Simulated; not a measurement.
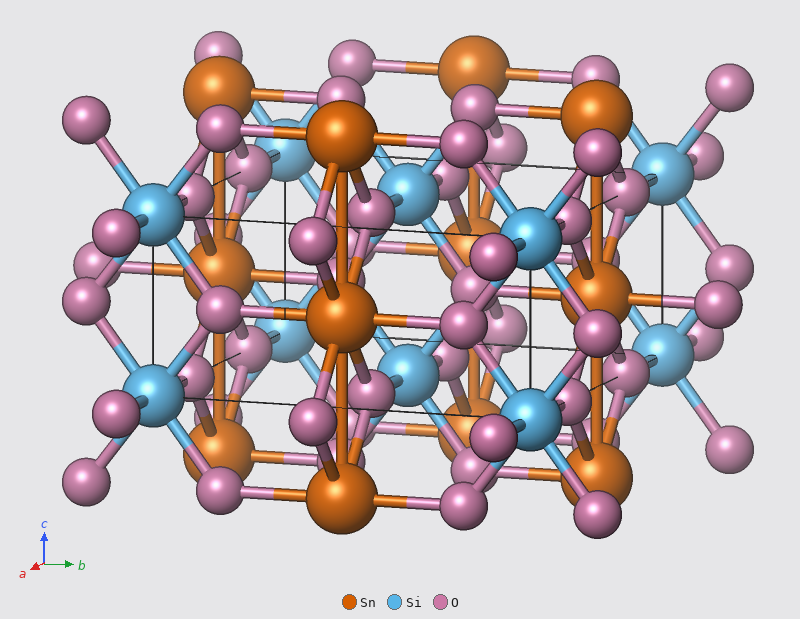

Ball-and-stick representation of a periodic structure, projected slightly off an axis. One conventional unit cell is outlined, and atoms on its boundary appear in each equivalent place. Bonded neighbours in the next cells are drawn too.

SiSnO4, space group Cmmm (No. 65), a = 6.250 Å, b = 6.422 Å, c = 2.945 Å, α = 90.00°, β = 90.00°, γ = 90.00°. Starting structure: a structure type filled with these elements by a generator (whether the compound takes this form wasn't checked). Earlier steps of the study may have refined or changed the cell and positions. The program was used for an electronic-structure calculation on it.

This one geometry was computed with an electronic-structure code (DFT, plane waves, PAW) at five levels of theory: PBE with spin-orbit coupling, PBE, PBE0, HSE06 and r2SCAN. It was relaxed beforehand with r2SCAN.

> Which level gives the highest pressure at this volume, and what does that say about its equilibrium volume?

Highest: PBE with spin-orbit coupling (8.5 GPa) and PBE (8.6 GPa), which points to the largest equilibrium volume. Lowest, with the smallest volume: PBE0 (-1.8 GPa) and HSE06 (-1.7 GPa). Levels within 0.5 GPa of each other can't be told apart.

> How does the band gap change with the level of theory?

PBE: a gap of 2.28 eV, direct; PBE with spin-orbit coupling: a gap of 2.29 eV, direct; r2SCAN: a gap of 3.02 eV, direct; HSE06: a gap of 4.15 eV, direct; PBE0: a gap of 4.89 eV, direct.

> Collect the results in a table.

| level | cutoff (eV) | k-mesh of the run's cell | gap (eV) | pressure (GPa) |
| --- | --- | --- | --- | --- |
| PBE with spin-orbit coupling | 420 | 6×6×8 | 2.29 | 8.5 |
| PBE | 420 | 6×6×8 | 2.28 | 8.6 |
| PBE0 | 420 | 4×4×6 | 4.89 | -1.8 |
| HSE06 | 420 | 4×4×6 | 4.15 | -1.7 |
| r2SCAN | 500 | 6×6×8 | 3.02 | 0.0 |

Gaps are taken on the k-mesh, the band path or extra points of each run.

Timing: 5 timed runs behind this (inputs of 6 atoms) took 3.8 s to 2.7 min of wall time each (median 84 s), on 2 threads of AMD EPYC 7R13 (Zen 3), plus one NVIDIA H100 GPU for 3 of the runs. Of these: PBE band structure, 3.8 s on 2 threads; r2SCAN single point, 7 s on 2 threads; PBE0 single point, 84 s on one NVIDIA H100 GPU, with 2 threads; HSE06 single point, 2.7 min on one NVIDIA H100 GPU, with 2 threads. The times give a sense of scale, and aren't a controlled comparison. The hosts were shared, and the program was a development build.
